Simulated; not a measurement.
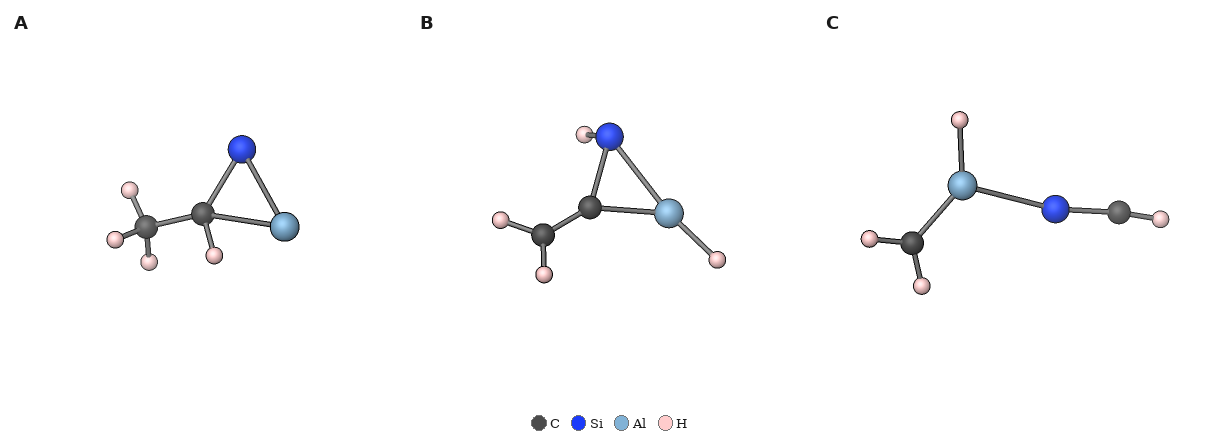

3 stationary structures of one formula. State: charge −1, singlet. Geometries: PBE0-D4/def2-TZVPD. Electronic energies: ωB97M-V/def2-TZVPPD, without zero-point energy. No frequency run is at hand to confirm each as a minimum. Each is one conformer, not always the lowest.

### Which is lowest in energy, and by how much?

A is lowest (Cs); B lies 15.3 kcal/mol above it (C1), C lies 35.4 kcal/mol above it (Cs).

Run times: 3 timed runs behind this (wB97M-V/def2-TZVPPD) took 14 to 15 s of wall time each, on 2 threads of Arm Neoverse V1 or Arm Neoverse V2. Shared hosts; development build.
